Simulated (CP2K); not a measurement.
# H3O+ (oxonium) at GFN1-xTB

Aim: the energy change on altering one bond length of H3O+ (oxonium) at GFN1-xTB, from 2 runs. 

The results are computed with CP2K 2026.2.

5 further runs of the same task are left out: 1 that didn't finish, 4 set aside as unsound or not needed.

## 1. The molecule

H3O+ has 4 atoms, charge +1, and is taken as a singlet. As SMILES, `[OH3+]`. The coordinates come from a PBE0-D4/def2-TZVP relaxation.

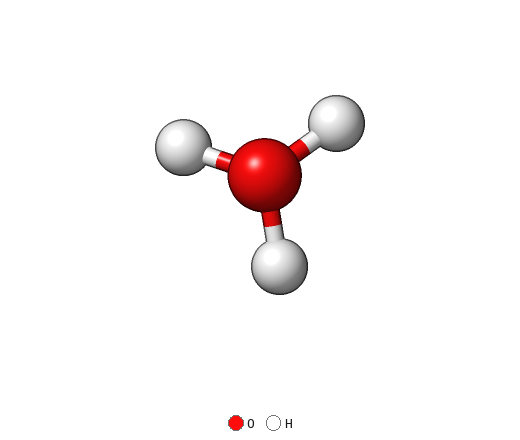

The structure, seen from a chosen angle (oxygen red, hydrogen white).

## 2. The energy at GFN1-xTB

Contents of molecule.xyz:

```xyz
4

O      0.181970    -0.056700    -0.052760
H      0.219060     0.918440     0.015140
H     -0.408890    -0.368290    -0.767380
H      0.007860    -0.493450     0.805020
```

Contents of mol.inp:

```
&GLOBAL
   PROJECT_NAME mol
   RUN_TYPE ENERGY
   PRINT_LEVEL MEDIUM
&END GLOBAL

&FORCE_EVAL
   METHOD QS
   &DFT
      CHARGE 1
      &QS
         METHOD XTB
         EPS_DEFAULT 1.0E-10
         &XTB
            GFN_TYPE 1
            CHECK_ATOMIC_CHARGES F
         &END XTB
      &END QS
      &POISSON
         PERIODIC NONE
         POISSON_SOLVER ANALYTIC
      &END POISSON
      &SCF
         SCF_GUESS ATOMIC
         EPS_SCF 1.0E-06
         MAX_SCF 100
         ADDED_MOS 8
         &DIAGONALIZATION
            ALGORITHM STANDARD
         &END DIAGONALIZATION
         &MIXING
            METHOD BROYDEN_MIXING
            ALPHA 0.2
            NBUFFER 8
         &END MIXING
         &SMEAR ON
            METHOD FERMI_DIRAC
            ELECTRONIC_TEMPERATURE [K] 300
         &END SMEAR
      &END SCF
      &PRINT
         &MOMENTS
            PERIODIC F
            REFERENCE COM
            MAX_MOMENT 1
         &END MOMENTS
         &MO ON
            ENERGIES T
            OCCUPATION_NUMBERS T
            NDIGITS 6
            &EACH
               QS_SCF 0
            &END EACH
            ADD_LAST NUMERIC
         &END MO
         &HIRSHFELD OFF
         &END HIRSHFELD
      &END PRINT
   &END DFT
   &SUBSYS
      &CELL
         ABC 16.6 17.4 17.6
         PERIODIC NONE
      &END CELL
      &TOPOLOGY
         COORD_FILE_NAME molecule.xyz
         COORD_FILE_FORMAT XYZ
         &CENTER_COORDINATES
         &END CENTER_COORDINATES
      &END TOPOLOGY
   &END SUBSYS
&END FORCE_EVAL
```

Command:

```bash
OMP_NUM_THREADS=1 cp2k.psmp mol.inp > mol.out
```

The program printed:

```text
CP2K| version string:                                       CP2K version 2026.2
[...]
 GLOBAL| Method name                                                        CP2K
[...]
 GLOBAL| Run type                                                         ENERGY
[...]
 *** WARNING in qs_environment.F:2210 :: More added MOs requested than     ***
 *** available. The full set of unoccupied MOs will be used. Use           ***
 *** 'ADDED_MOS -1' to always use all available MOs and to get rid of this ***
[...]
                             - Atoms:                                          4
[...]
                             - Spherical basis functions:                     10
[...]
 Number of electrons:                                                          8
[...]
     1 NoMix/Diag. 0.20E+00    0.0     0.15565212        -5.7685827539 -5.77E+00
[...]
    10 Broy./Diag. 0.20E+00    0.0     0.00000013        -5.7764058280  7.32E-07
  *** SCF run converged in    10 steps ***
[...]
  Fermi energy:                                                -0.54793907162932
[...]
 TB_DIPOLE| Moment [Debye]         -1.54256136       0.48069834       0.44724397
 TB_DIPOLE| Derivative [a.u.]       0.00000000       0.00000000       0.00000000
[...]
 ENERGY| Total FORCE_EVAL ( QS ) energy [hartree]             -5.776405827960268
[...]
```

It took 0.32 s on 1 thread of Arm Neoverse V1, shared host.

## 3. The distorted shape, same level

Contents of molecule.xyz:

```xyz
4

O      0.270577    -0.009973     0.054407
H      0.307667     0.965167     0.122307
H     -0.408890    -0.368290    -0.767380
H      0.096467    -0.446723     0.912187
```

Contents of calc.inp:

```
&FORCE_EVAL
  METHOD Quickstep
  &DFT
    CHARGE 1
    MULTIPLICITY 1
    &QS
      METHOD XTB
      EPS_DEFAULT 1.0E-10
      &XTB
        GFN_TYPE 1
        CHECK_ATOMIC_CHARGES F
      &END XTB
    &END QS
    &POISSON
      PERIODIC NONE
      POISSON_SOLVER ANALYTIC
    &END POISSON
    &SCF
      SCF_GUESS ATOMIC
      EPS_SCF 1.0E-06
      MAX_SCF 100
      ADDED_MOS 8
      &DIAGONALIZATION
        ALGORITHM STANDARD
      &END DIAGONALIZATION
      &MIXING
        METHOD BROYDEN_MIXING
        ALPHA 0.2
        NBUFFER 8
      &END MIXING
      &SMEAR ON
        METHOD FERMI_DIRAC
        ELECTRONIC_TEMPERATURE [K] 300
      &END SMEAR
    &END SCF
    &PRINT
      &MOMENTS
        PERIODIC F
        REFERENCE COM
        MAX_MOMENT 1
      &END MOMENTS
      &MO ON
        ENERGIES T
        OCCUPATION_NUMBERS T
        NDIGITS 6
        &EACH
          QS_SCF 0
        &END EACH
        ADD_LAST NUMERIC
      &END MO
      &HIRSHFELD OFF
      &END HIRSHFELD
    &END PRINT
  &END DFT
  &SUBSYS
    &CELL
      ABC [angstrom] 16.7 17.4 17.7
      PERIODIC NONE
    &END CELL
    &TOPOLOGY
      COORD_FILE_NAME molecule.xyz
      COORD_FILE_FORMAT XYZ
      &CENTER_COORDINATES
      &END CENTER_COORDINATES
    &END TOPOLOGY
  &END SUBSYS
&END FORCE_EVAL

&GLOBAL
  PROJECT_NAME calc
  RUN_TYPE ENERGY
  PRINT_LEVEL MEDIUM
&END GLOBAL
```

Command:

```bash
OMP_NUM_THREADS=1 cp2k.psmp -i calc.inp > calc.out 2>&1
```

The program printed:

```text
CP2K| version string:                                       CP2K version 2026.2
[...]
 GLOBAL| Method name                                                        CP2K
[...]
 GLOBAL| Run type                                                         ENERGY
[...]
 *** WARNING in qs_environment.F:2210 :: More added MOs requested than     ***
 *** available. The full set of unoccupied MOs will be used. Use           ***
 *** 'ADDED_MOS -1' to always use all available MOs and to get rid of this ***
[...]
                             - Atoms:                                          4
[...]
                             - Spherical basis functions:                     10
[...]
 Number of electrons:                                                          8
[...]
     1 NoMix/Diag. 0.20E+00    0.0     0.18790005        -5.7521783209 -5.75E+00
[...]
    12 Broy./Diag. 0.20E+00    0.0     0.00000014        -5.7646303058  3.11E-07
  *** SCF run converged in    12 steps ***
[...]
  Fermi energy:                                                -0.55345886059464
[...]
 TB_DIPOLE| Moment [Debye]         -1.77885919       0.33803653       0.12917851
 TB_DIPOLE| Derivative [a.u.]       0.00000000       0.00000000       0.00000000
[...]
 ENERGY| Total FORCE_EVAL ( QS ) energy [hartree]             -5.764630305818716
[...]
```

It took 0.32 s on 1 thread of Arm Neoverse V1, shared host.

## 4. Summary of results

At GFN1-xTB:

| quantity | value |
| --- | --- |
| first shape: total energy | -5.77641 Eh |
| first shape: HOMO energy | -25.24 eV |
| first shape: LUMO energy | -14.00 eV |
| first shape: HOMO–LUMO gap | 11.25 eV |
| first shape: dispersion energy | -0.68 kJ/mol |
| distorted shape: total energy | -5.76463 Eh |
| distorted shape: HOMO energy | -24.87 eV |
| distorted shape: LUMO energy | -14.15 eV |
| distorted shape: HOMO–LUMO gap | 10.72 eV |
| distorted shape: dispersion energy | -0.68 kJ/mol |
| energy change with the O1–H3 bond stretched from 0.978 to 1.125 Å | 0.320 eV |

What this shows: With the O1–H3 bond stretched from 0.978 to 1.125 Å the energy rises by 0.32 eV (30.9 kJ/mol). The first shape isn't relaxed at this level, so the change isn't measured from a minimum.
